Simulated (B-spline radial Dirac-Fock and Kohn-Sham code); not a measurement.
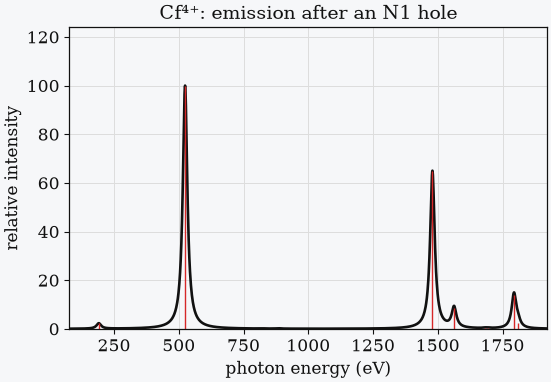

**Figure.** X-ray emission lines that fill an N1 (4s) hole, broadened by a Lorentzian of 21 eV full width. Multiplet splitting by the open shell is left out. The figure is for Cf⁴⁺, configuration [Rn] 5f8, inside a Watson sphere of charge −4 and radius 2.7 Å that stands in for a crystal. Level of theory: independent-particle rates on relativistic LDA orbitals of the hole state (multipoles to L = 3), energies from Dirac–Fock ΔSCF; calculated with a B-spline radial code. Widths ruled by Coster–Kronig decay come out up to twice the measured ones in this model.

Summarise the result.

The strongest line is N1-N3 at 524.1 eV with 51.9 % of the photons, then N1-O2 at 1.4794 keV (34 %), N1-P2 at 1.7942 keV (7.3 %), N1-O3 at 1.5629 keV (4.4 %), N1-P3 at 1.8098 keV (1.3 %). The hole has a width of 14.1 eV and a fluorescence yield of 8.08 × 10⁻⁴.
